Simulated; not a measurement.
## Simulated STM of Nb(100)-p(2x2)-C, top site

What would an STM show on Nb(100)-p(2x2)-C, top site at several biases?

Main program and level: unnamed code; plane-wave DFT, LDA, built-in PAW, in the first sound run; inputs show where later runs differ.

## 1. Starting point

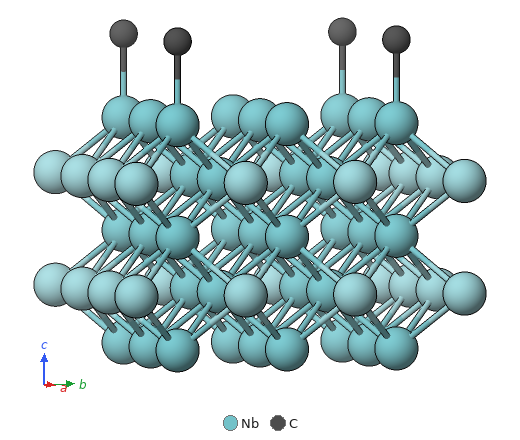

The starting structure, seen from the side, with the c axis up (niobium teal, carbon dark grey). Some periodic images of atoms are drawn too.

The cell holds 21 atoms: 20 Nb and 1 C. Cell: a = 6.600 Å, b = 6.600 Å, c = 26.048 Å, α = 90.0°, β = 90.0°, γ = 90.0°. Vacuum lies along c.

## 2. Relaxation

The structure is relaxed first, because levels and dipoles at a surface follow the positions of the outer atoms.

input.yaml reads:

```yaml
crystal:
  lattice:
    - [6.6, 0.0, 0.0]
    - [0.0, 6.6, 0.0]
    - [0.0, 0.0, 26.0475293665]
  atoms:
    - { symbol: Nb, position: [0.0, 0.0, 0.3263265349] }
    - { symbol: Nb, position: [0.0, 0.5, 0.3263265349] }
    - { symbol: Nb, position: [0.5, 0.0, 0.3263265349] }
    - { symbol: Nb, position: [0.5, 0.5, 0.3263265349] }
    - { symbol: Nb, position: [0.25, 0.25, 0.389672274] }
    - { symbol: Nb, position: [0.25, 0.75, 0.389672274] }
    - { symbol: Nb, position: [0.75, 0.25, 0.389672274] }
    - { symbol: Nb, position: [0.75, 0.75, 0.389672274] }
    - { symbol: Nb, position: [0.0, 0.0, 0.4530180131] }
    - { symbol: Nb, position: [0.0, 0.5, 0.4530180131] }
    - { symbol: Nb, position: [0.5, 0.0, 0.4530180131] }
    - { symbol: Nb, position: [0.5, 0.5, 0.4530180131] }
    - { symbol: Nb, position: [0.25, 0.25, 0.5163637522] }
    - { symbol: Nb, position: [0.25, 0.75, 0.5163637522] }
    - { symbol: Nb, position: [0.75, 0.25, 0.5163637522] }
    - { symbol: Nb, position: [0.75, 0.75, 0.5163637522] }
    - { symbol: Nb, position: [0.0, 0.0, 0.5797094914] }
    - { symbol: Nb, position: [0.0, 0.5, 0.5797094914] }
    - { symbol: Nb, position: [0.5, 0.0, 0.5797094914] }
    - { symbol: Nb, position: [0.5, 0.5, 0.5797094914] }
    - { symbol: C, position: [0.0, 0.0, 0.6736734651] }
kpoints:
  mp_grid: { grid: [4, 4, 1] }
hamiltonian:
  xc: lda
scf:
  occupations: { method: fermi_dirac, width: 0.1 }
  convergence: { dr2_threshold: 1.0e-08 }
efield:
  axis: 3
  dipole_correction: true
  ramp_position: 0.97
  ramp_width: 0.06
relax:
  f_tol: 0.015
  max_steps: 90
  constraints: [{ sites: [0, 1, 2, 3, 4, 5, 6, 7] }]
output:
  write_potential: true
  write_density: true
  volumetric_format: npy
```

Started as:

```console
> dft run input.yaml --threads 4 --pin off --max-ram 6144MiB --backend cpu --events-out ev --progress --plain --runs-dir out
```

Numbers of over 12 decimals in the logs are rounded to 6 here.

What it wrote:

```text
Engine: dft, aarch64-unknown-linux-gnu
Pseudopotentials: kind: paw
Pseudopotential: Nb, paw, valence charge 13, recommended cutoff 420 eV (normal), Nb.paw
Pseudopotential: C, paw, valence charge 4, recommended cutoff 420 eV (normal), C.paw
Functional definition: SPW92
  exchange = slater_x
  correlation = pw_c
Crystal: 21 atoms, lattice volume = 1134.630 Å³
Basis set: ecut = 420 eV, 22071 PW (Γ)
Bands: 159, of which v1, the nominal top of the filled ones, is band 132 counted from 1 (131 counted from 0)
Symmetry: 8 space group operations
Space group: P4mm (ITA 99), of the structure as read, at distance tolerance 1.0e-4 Å
k-points: 6 of 16
Non-local potential: Nb, projectors of the file, l = 0: 3, l = 1: 2, l = 2: 2, l = 3: 1
Non-local potential: C, projectors of the file, l = 0: 2, l = 1: 2, l = 2: 1
PAW form: soft (Blöchl's): semilocal exchange-correlation on the pseudo side does not see the compensation charge
PAW frozen core: Nb, regenerated for the run's functional, and the local potential with it (the file was generated under x = pbe(κ = 0.804, μ = 0.219515), c = pbe(β = 0.066725))
PAW frozen core: C, regenerated for the run's functional, and the local potential with it (the file was generated under x = pbe(κ = 0.804, μ = 0.219515), c = pbe(β = 0.066725))
PAW one-centre angular grid: Nb, 590 points (default); XC on 64 Gauss nodes
PAW one-centre angular grid: C, 110 points (default); XC on 64 Gauss nodes
Initial density: superposition of atomic densities (neutral atoms: chi_scale 0, normalization atom), corrected by the library's trained network
Initial wavefunctions: pseudopotential atomic-orbital guess
Functional: x = slater, c = lda
SCF iter   1: F=—  HF=-89073.082638 eV  |F-HF|=—  |Δ(HF+E_count)|=         —  Δρ=1.44e-2  dr2=2.10e1  ethr=1.77e-3  p=-0.381 e·Å  D=-6.07e-2 V/Å  ΔV_dip=1.58 eV  dr2_dipole=6.10e-1  V_vac-E_F(+/−)=5.85/4.27 eV  ⟨swp⟩=12.3  Hψ=4821  notcnv=0
efield: sawtooth ramp at fractional position 0.9700 (set: `efield.ramp_position`, or a place that a band, a saddle search or an elastic batch's reference lends), width 0.0600; the density the first Hamiltonian is built on has a dipole p = -0.381 e·Å; the dipole correction subtracts the counter field D = -6.07e-2 V/Å, which shifts the + side's vacuum level by +1.58 eV against the − side's; the planar-averaged density in the ramp window peaks in size at 3.4e-5 e/Å³
preconditioner: auto → LDOS  [metal: Δε(μ)=0.012 eV  Ē_g=2.972 eV  σ=0.100 eV  W_gap=0.03  n_scr=172 (ndim 8)  ℏωp=11.2 eV  f_vac=0.577  D(μ)=30.29/eV (n_scr^D=222)  β→1.0]
SCF iter   2: F=—  HF=-89072.638294 eV  |F-HF|=—  |Δ(HF+E_count)|=   4.44e-1  Δρ=7.05e-3  dr2=3.41e0  ethr=1.77e-3  p=-0.368 e·Å  D=-5.88e-2 V/Å  ΔV_dip=1.53 eV  dr2_dipole=3.91e-2  V_vac-E_F(+/−)=5.44/3.91 eV  ⟨swp⟩=3.0  Hψ=1641  notcnv=0
SCF iter   3: F=—  HF=-89072.464270 eV  |F-HF|=—  |Δ(HF+E_count)|=   1.74e-1  Δρ=1.87e-3  dr2=1.90e-1  ethr=1.29e-3  p=-0.360 e·Å  D=-5.74e-2 V/Å  ΔV_dip=1.49 eV  dr2_dipole=6.94e-3  V_vac-E_F(+/−)=5.50/4.01 eV  ⟨swp⟩=2.8  Hψ=1091  notcnv=0
SCF iter   4: F=—  HF=-89072.470277 eV  |F-HF|=—  |Δ(HF+E_count)|=   6.01e-3  Δρ=6.73e-4  dr2=2.00e-2  ethr=7.19e-5  p=-0.358 e·Å  D=-5.70e-2 V/Å  ΔV_dip=1.49 eV  dr2_dipole=6.69e-4  V_vac-E_F(+/−)=5.46/3.98 eV  ⟨swp⟩=2.2  Hψ=1159  notcnv=0
SCF iter   5: F=—  HF=-89072.469755 eV  |F-HF|=—  |Δ(HF+E_count)|=   5.22e-4  Δρ=3.12e-4  dr2=3.23e-3  ethr=7.56e-6  p=-0.357 e·Å  D=-5.69e-2 V/Å  ΔV_dip=1.48 eV  dr2_dipole=1.40e-4  V_vac-E_F(+/−)=5.45/3.97 eV  ⟨swp⟩=2.0  Hψ=1286  notcnv=0
SCF iter   6: F=—  HF=-89072.469780 eV  |F-HF|=—  |Δ(HF+E_count)|=   2.44e-5  Δρ=8.51e-5  dr2=3.05e-4  ethr=1.22e-6  p=-0.356 e·Å  D=-5.68e-2 V/Å  ΔV_dip=1.48 eV  dr2_dipole=1.88e-8  V_vac-E_F(+/−)=5.45/3.97 eV  ⟨swp⟩=2.3  Hψ=1319  notcnv=0
SCF iter   7: F=—  HF=-89072.469816 eV  |F-HF|=—  |Δ(HF+E_count)|=   3.60e-5  Δρ=4.25e-5  dr2=5.61e-5  ethr=1.16e-7  p=-0.356 e·Å  D=-5.68e-2 V/Å  ΔV_dip=1.48 eV  dr2_dipole=1.63e-6  V_vac-E_F(+/−)=5.45/3.97 eV  ⟨swp⟩=2.8  Hψ=1563  notcnv=0
SCF iter   8: F=—  HF=-89072.469812 eV  |F-HF|=—  |Δ(HF+E_count)|=   3.85e-6  Δρ=1.16e-5  dr2=3.70e-6  ethr=2.13e-8  p=-0.356 e·Å  D=-5.68e-2 V/Å  ΔV_dip=1.48 eV  dr2_dipole=4.11e-9  V_vac-E_F(+/−)=5.45/3.97 eV  ⟨swp⟩=2.3  Hψ=1317  notcnv=0
SCF iter   9: F=—  HF=-89072.469353 eV  |F-HF|=—  |Δ(HF+E_count)|=   4.59e-4  Δρ=3.72e-6  dr2=4.20e-7  ethr=1.40e-9  p=-0.356 e·Å  D=-5.68e-2 V/Å  ΔV_dip=1.48 eV  dr2_dipole=6.80e-11  V_vac-E_F(+/−)=5.45/3.97 eV  ⟨swp⟩=2.7  Hψ=1350  notcnv=0
SCF iter  10: F=—  HF=-89072.469353 eV  |F-HF|=—  |Δ(HF+E_count)|=   5.89e-8  Δρ=1.21e-6  dr2=3.85e-8  ethr=1.59e-10  p=-0.356 e·Å  D=-5.68e-2 V/Å  ΔV_dip=1.48 eV  dr2_dipole=8.56e-11  V_vac-E_F(+/−)=5.45/3.97 eV  ⟨swp⟩=3.3  Hψ=1912  notcnv=0
SCF iter  11: F=-89072.469353 eV  HF=-89072.469353 eV  |F-HF|=1.57e-9  |Δ(HF+E_count)|=   1.41e-8  Δρ=4.78e-7  dr2=7.20e-9  ethr=3.79e-12  p=-0.356 e·Å  D=-5.68e-2 V/Å  ΔV_dip=1.48 eV  dr2_dipole=5.88e-12  V_vac-E_F(+/−)=5.45/3.97 eV  ⟨swp⟩=10.5  Hψ=6735  notcnv=0
SCF 1 converged in 11 iterations: F = -89072.469353 eV  dr2 = 7.20e-9
  greatest PAW one-centre occupation: 0.997 electrons in one spin orbital (limit 2), on the Nb atom at site 5 (counted from 0), in its partial waves of l = 0
relax step   1: F+E_penalty+E_count = -89072.46935268 eV  Δ(F+E_penalty+E_count) = +0.000e0 eV  max|allowed force component| = 3.912e0 eV/Å  Δτ_max = 0.0000 Å  (11 SCF iters, accepted)
Initial density: handed on by an earlier stage of this run
Initial wavefunctions: those handed on with the density
SCF iter   1: F=—  HF=-89074.447614 eV  |F-HF|=—  |Δ(HF+E_count)|=         —  Δρ=1.29e-2  dr2=1.52e1  ethr=3.10e-3  p=-0.356 e·Å  D=-5.68e-2 V/Å  ΔV_dip=1.48 eV  dr2_dipole=5.44e0  V_vac-E_F(+/−)=5.53/4.05 eV  ⟨swp⟩=3.8  Hψ=1824  notcnv=0
efield: sawtooth ramp at fractional position 0.9700 (set: `efield.ramp_position`, or a place that a band, a saddle search or an elastic batch's reference lends), width 0.0600; the density the first Hamiltonian is built on has a dipole p = -0.356 e·Å; the dipole correction subtracts the counter field D = -5.68e-2 V/Å, which shifts the + side's vacuum level by +1.48 eV against the − side's; the planar-averaged density in the ramp window peaks in size at 8.2e-7 e/Å³
preconditioner: auto → LDOS  [metal: Δε(μ)=0.046 eV  Ē_g=2.952 eV  σ=0.100 eV  W_gap=0.11  n_scr=172 (ndim 8)  ℏωp=11.2 eV  f_vac=0.578  D(μ)=28.54/eV (n_scr^D=164)  β→1.0]
[...]
SCF iter   1: F=—  HF=-89075.557399 eV  |F-HF|=—  |Δ(HF+E_count)|=         —  Δρ=6.14e-4  dr2=1.09e-2  ethr=4.20e-5  p=-0.285 e·Å  D=-4.54e-2 V/Å  ΔV_dip=1.18 eV  dr2_dipole=3.82e-4  V_vac-E_F(+/−)=5.17/3.99 eV  ⟨swp⟩=2.0  Hψ=1599  notcnv=0
efield: sawtooth ramp at fractional position 0.9700 (set: `efield.ramp_position`, or a place that a band, a saddle search or an elastic batch's reference lends), width 0.0600; the density the first Hamiltonian is built on has a dipole p = -0.285 e·Å; the dipole correction subtracts the counter field D = -4.54e-2 V/Å, which shifts the + side's vacuum level by +1.18 eV against the − side's; the planar-averaged density in the ramp window peaks in size at 4.5e-7 e/Å³
preconditioner: auto → LDOS  [metal: Δε(μ)=0.038 eV  Ē_g=3.083 eV  σ=0.100 eV  W_gap=0.09  n_scr=172 (ndim 8)  ℏωp=11.2 eV  f_vac=0.594  D(μ)=25.25/eV (n_scr^D=148)  β→1.0]
SCF iter   2: F=—  HF=-89075.556338 eV  |F-HF|=—  |Δ(HF+E_count)|=   1.06e-3  Δρ=2.27e-4  dr2=8.95e-4  ethr=4.11e-6  p=-0.288 e·Å  D=-4.60e-2 V/Å  ΔV_dip=1.20 eV  dr2_dipole=1.55e-5  V_vac-E_F(+/−)=5.19/3.99 eV  ⟨swp⟩=2.0  Hψ=1579  notcnv=0
SCF iter   3: F=—  HF=-89075.556320 eV  |F-HF|=—  |Δ(HF+E_count)|=   1.73e-5  Δρ=7.46e-5  dr2=1.33e-4  ethr=3.39e-7  p=-0.286 e·Å  D=-4.57e-2 V/Å  ΔV_dip=1.19 eV  dr2_dipole=8.24e-7  V_vac-E_F(+/−)=5.18/3.99 eV  ⟨swp⟩=3.0  Hψ=1769  notcnv=0
SCF iter   4: F=—  HF=-89075.556292 eV  |F-HF|=—  |Δ(HF+E_count)|=   2.84e-5  Δρ=1.97e-5  dr2=9.86e-6  ethr=5.04e-8  p=-0.286 e·Å  D=-4.57e-2 V/Å  ΔV_dip=1.19 eV  dr2_dipole=1.61e-8  V_vac-E_F(+/−)=5.18/3.99 eV  ⟨swp⟩=3.0  Hψ=1737  notcnv=0
SCF iter   5: F=—  HF=-89075.555839 eV  |F-HF|=—  |Δ(HF+E_count)|=   4.53e-4  Δρ=5.26e-6  dr2=3.56e-7  ethr=3.74e-9  p=-0.286 e·Å  D=-4.57e-2 V/Å  ΔV_dip=1.19 eV  dr2_dipole=4.90e-9  V_vac-E_F(+/−)=5.18/3.99 eV  ⟨swp⟩=2.2  Hψ=1541  notcnv=0
SCF iter   6: F=—  HF=-89075.555840 eV  |F-HF|=—  |Δ(HF+E_count)|=   1.00e-6  Δρ=1.59e-6  dr2=4.95e-8  ethr=1.35e-10  p=-0.286 e·Å  D=-4.57e-2 V/Å  ΔV_dip=1.19 eV  dr2_dipole=3.63e-10  V_vac-E_F(+/−)=5.18/3.99 eV  ⟨swp⟩=2.7  Hψ=1582  notcnv=0
SCF iter   7: F=-89075.555840 eV  HF=-89075.555840 eV  |F-HF|=7.93e-9  |Δ(HF+E_count)|=   2.75e-8  Δρ=4.71e-7  dr2=3.27e-9  ethr=3.79e-12  p=-0.286 e·Å  D=-4.56e-2 V/Å  ΔV_dip=1.19 eV  dr2_dipole=6.71e-11  V_vac-E_F(+/−)=5.18/3.99 eV  ⟨swp⟩=10.3  Hψ=6896  notcnv=0
SCF 7 converged in 7 iterations: F = -89075.555840 eV  dr2 = 3.27e-9
relax step   7: F+E_penalty+E_count = -89075.55583990 eV  Δ(F+E_penalty+E_count) = -6.245e-4 eV  max|allowed force component| = 1.405e-2 eV/Å  Δτ_max = 0.0108 Å  (7 SCF iters, accepted)
NSCF: frozen V_eff on 6 k-points
the band table was solved once a step of the walk had ended and its energy, with any forces and stress, was formed, with the checks that follow a solve (3886 applications of the Hamiltonian). They found nothing against the state; the energy, forces and stress were not computed again (output.eigenvalues in the input reference)
WARN: The output density's exchange-correlation potential varies sharply where the density is thin. Do not read a vacuum level from v_tot or v_xc, or from such a field of the output density. On a cell that repeats whose density bears no net charge and no dipole along the vacuum's axis use v_es (v_loc + v_h of the components); under efield.dipole_correction with no amplitude use v_es + v_field, which holds any externa [...]
SCF converged after 7 iterations
Free energy (F): -89075.555840 eV
Harris-Foulkes:  -89075.555840 eV  (|F-HF|=7.93e-9)
Internal energy: -89074.716313 eV  (E = F + TS)
E sigma→0 (E₀):  -89075.136077 eV
Entropy (-TS):   -0.839527 eV (-39.977 meV/atom)
Fermi energy:    2.642642 eV
Dipole field:    D = -0.045645 V/Å  (p = -0.286212 e·Å, saw-weighted, corrected)
Work function:   Φ+ = 5.1787 eV   Φ− = 3.9898 eV
Levels:          The Fermi level and band energies are counted from a zero that moves with the ramp; work functions are not
--- Per-component energies (eV) ---
  E_band       = -5325.909830
  E_kinetic    = 7971.809762
  E_local      = -313450.293110  (includes V_loc(G=0)·N_el)
  E_nonlocal   = 2534.617922
  E_hartree    = 152075.681348
  E_xc         = -3516.147655
  E_vxc        = -4285.638867  (∫ρ·V_xc dr)
  E_paw        = -59397.603635  (= ΣΔE_a)
  E_vpaw       = -2232.808765  (= ΣTr[D̂ρ^β])
  E_aug_tail   = 0.000123  (compensation charges beyond the density's cutoff)
  E_efield     = 0.006532  (sawtooth field / dipole correction)
  E_vefield    = -14.954959  (∫n·V_field dr)
  E_ewald      = 124698.635681
  E_core_change = 8.576719  (= ΣΔE_core)
  E_smearing   = -0.839527  (= −TS)
  E_closure    = -0.000000  (closes the sum)
  Σ components = -89075.555840   (vs F -89075.555840, Δ=0.00e0)
--- Forces (eV/Å), atoms counted from 1 ---
  atom   1  Nb    -0.00000000     0.00000000     1.86043192
  atom   2  Nb    -0.00000000     0.00000000     1.78057008
  atom   3  Nb     0.00000000     0.00000000     1.78057008
  atom   4  Nb     0.00000000     0.00000000     1.67161300
  atom   5  Nb    -0.13302663    -0.13302663    -1.77447712
  atom   6  Nb    -0.13302663     0.13302663    -1.77447712
  atom   7  Nb     0.13302663    -0.13302663    -1.77447712
  atom   8  Nb     0.13302663     0.13302663    -1.77447712
  atom   9  Nb    -0.00000000     0.00000000    -0.00277919
  atom  10  Nb     0.00000000     0.00000000     0.00255388
  atom  11  Nb    -0.00000000     0.00000000     0.00255388
  atom  12  Nb     0.00000000     0.00000000     0.00408265
  atom  13  Nb    -0.00000430    -0.00000430     0.00511351
  atom  14  Nb    -0.00000430     0.00000430     0.00511351
  atom  15  Nb     0.00000430    -0.00000430     0.00511351
  atom  16  Nb     0.00000430     0.00000430     0.00511351
  atom  17  Nb     0.00000000     0.00000000    -0.00001964
  atom  18  Nb     0.00000000     0.00000000    -0.00243191
  atom  19  Nb     0.00000000     0.00000000    -0.00243191
  atom  20  Nb     0.00000000     0.00000000    -0.01404672
  atom  21  C      0.00000000     0.00000000    -0.00299462
  max |Σ_I F_I| component: 2.17e-4 eV/Å
--- Band table (eV; the first three rows and the last of 6) ---
  k-point 0: bands = [... 128 lower, 2.7611, 2.7908, 2.8581, 2.8581, 2.9342, 2.9342, 3.0684, 3.0684, ... 23 higher]
  k-point 1: bands = [... 128 lower, 2.4857, 2.5344, 2.6847, 2.7080, 2.8084, 3.0186, 3.0652, 3.0857, ... 23 higher]
  k-point 2: bands = [... 128 lower, 2.4174, 2.4671, 2.5226, 2.5321, 2.6582, 2.7456, 2.8789, 2.8938, ... 23 higher]
  k-point 5: bands = [... 128 lower, 1.9014, 1.9014, 1.9181, 1.9815, 2.1260, 2.1260, 2.1732, 2.9193, ... 23 higher]
--- Relaxed structure (7 steps of the walk, 7 accepted, 0 SCFs on fresh bases) ---
  F+E_penalty+E_count = -89075.55583990 eV   max|allowed force component| = 1.405e-2 eV/Å
  atoms:
    - { symbol: Nb, position: [0.0, 0.0, 0.326327] }
    - { symbol: Nb, position: [0.0, 0.5, 0.326327] }
    - { symbol: Nb, position: [0.5, 0.0, 0.326327] }
    - { symbol: Nb, position: [0.5, 0.5, 0.326327] }
    - { symbol: Nb, position: [0.25, 0.25, 0.389672] }
    - { symbol: Nb, position: [0.25, 0.750000, 0.389672] }
    - { symbol: Nb, position: [0.750000, 0.25, 0.389672] }
    - { symbol: Nb, position: [0.750000, 0.750000, 0.389672] }
    - { symbol: Nb, position: [0, 0.0, 0.450327] }
    - { symbol: Nb, position: [0, 0.5, 0.450187] }
    - { symbol: Nb, position: [0.5, 0.0, 0.450187] }
    - { symbol: Nb, position: [0.5, 0.5, 0.449288] }
    - { symbol: Nb, position: [0.254125, 0.254125, 0.512699] }
    - { symbol: Nb, position: [0.254125, 0.745875, 0.512699] }
    - { symbol: Nb, position: [0.745875, 0.254125, 0.512699] }
    - { symbol: Nb, position: [0.745875, 0.745875, 0.512699] }
    - { symbol: Nb, position: [0, 0.0, 0.571974] }
    - { symbol: Nb, position: [0, 0.5, 0.568861] }
    - { symbol: Nb, position: [0.5, 0.0, 0.568861] }
    - { symbol: Nb, position: [0.5, 0.5, 0.563705] }
    - { symbol: C, position: [0, 0.0, 0.641078] }
```

Elapsed: 3.1 min, on 4 threads of Arm Neoverse V2, shared host; peak memory 3.3 GiB.

The steps of the relaxation:

| step | energy less that of the first step (eV) | largest force component (eV/Å) |
| --- | --- | --- |
| 1 | 0.0000 | 3.9118 |
| 2 | -1.5340 | 4.1759 |
| 3 | -2.5359 | 1.4382 |
| 4 | -2.8825 | 0.7821 |
| 5 | -3.0609 | 0.4180 |
| 6 | -3.0859 | 0.0892 |
| 7 | -3.0865 | 0.0140 |

The run keeps the 8 symmetry operations that it works with, so distortions that break them were not tested.

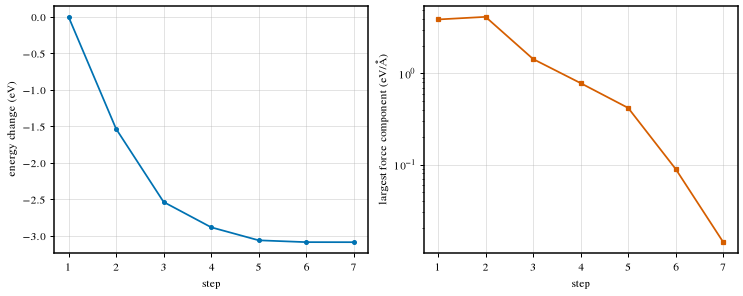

Energy and largest force along the relaxation.

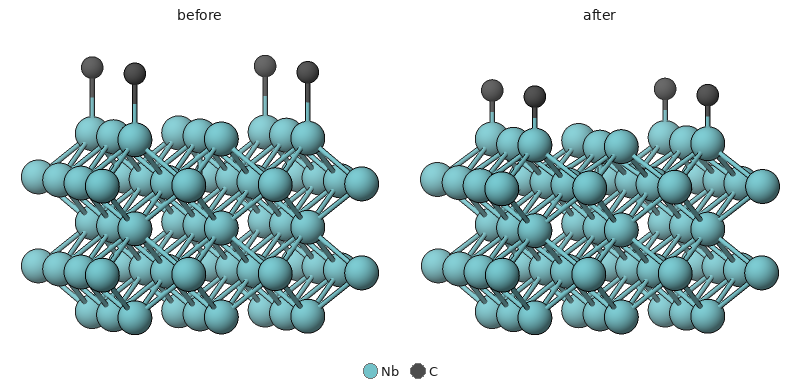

The structure before and after the relaxation, drawn at the same scale.

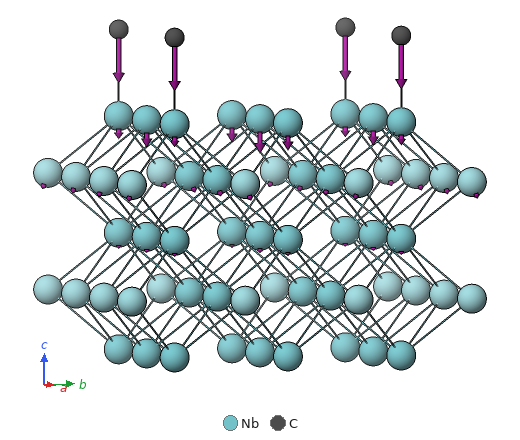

Displacements in the relaxation, exaggerated; the longest in the cell stands for 0.85 Å. Some periodic images of atoms are drawn too.

The atoms that moved most (Å):

| atom | dx | dy | dz | length |
| --- | --- | --- | --- | --- |
| C21 | 0.000 | 0.000 | -0.849 | 0.849 |
| Nb20 | 0.000 | 0.000 | -0.417 | 0.417 |
| Nb18 | 0.000 | 0.000 | -0.283 | 0.283 |
| Nb19 | 0.000 | 0.000 | -0.283 | 0.283 |
| Nb17 | 0.000 | 0.000 | -0.201 | 0.201 |
| Nb16 | -0.027 | -0.027 | -0.095 | 0.103 |
| Nb15 | -0.027 | 0.027 | -0.095 | 0.103 |
| Nb14 | 0.027 | -0.027 | -0.095 | 0.103 |

The relaxed structure:

```cif
data_structure
_symmetry_space_group_name_H-M 'P 1'
_symmetry_Int_Tables_number 1
_cell_length_a 6.6000
_cell_length_b 6.6000
_cell_length_c 26.0475
_cell_angle_alpha 90.000
_cell_angle_beta 90.000
_cell_angle_gamma 90.000
_cell_volume 1134.63
loop_
_atom_site_label
_atom_site_type_symbol
_atom_site_fract_x
_atom_site_fract_y
_atom_site_fract_z
_atom_site_occupancy
Nb1 Nb 0.00000 0.00000 0.32633 1
Nb2 Nb 0.00000 0.50000 0.32633 1
Nb3 Nb 0.50000 0.00000 0.32633 1
Nb4 Nb 0.50000 0.50000 0.32633 1
Nb5 Nb 0.25000 0.25000 0.38967 1
Nb6 Nb 0.25000 0.75000 0.38967 1
Nb7 Nb 0.75000 0.25000 0.38967 1
Nb8 Nb 0.75000 0.75000 0.38967 1
Nb9 Nb 0.00000 0.00000 0.45033 1
Nb10 Nb 0.00000 0.50000 0.45019 1
Nb11 Nb 0.50000 0.00000 0.45019 1
Nb12 Nb 0.50000 0.50000 0.44929 1
Nb13 Nb 0.25412 0.25412 0.51270 1
Nb14 Nb 0.25412 0.74588 0.51270 1
Nb15 Nb 0.74588 0.25412 0.51270 1
Nb16 Nb 0.74588 0.74588 0.51270 1
Nb17 Nb 0.00000 0.00000 0.57197 1
Nb18 Nb 0.00000 0.50000 0.56886 1
Nb19 Nb 0.50000 0.00000 0.56886 1
Nb20 Nb 0.50000 0.50000 0.56371 1
C21 C 0.00000 0.00000 0.64108 1
```

Numbers from this step:

* energy at zero smearing: -89075.1361 eV
* work function, upper face: 5.179 eV
* work function, lower face: 3.990 eV
* dipole along the normal: -0.2862 e·Å
* step between the vacuum levels: 1.189 eV

The relaxation took 7 steps and lowered the energy by 3.1 eV; the largest force on the free atoms ends at 0.014 eV/Å.

The work function of the upper face is 5.18 eV.

[end of part 1 of 3]

[Logs are printed without paths, hosts, clocks, repeated set-up lines and the standing remarks that a program may print on its own settings, such as how far it seeks lower states.]

[Hosts, paths, dates, database ids (printed as entryN), source tags and the programs' standing remarks are cut or masked in the printed files.]
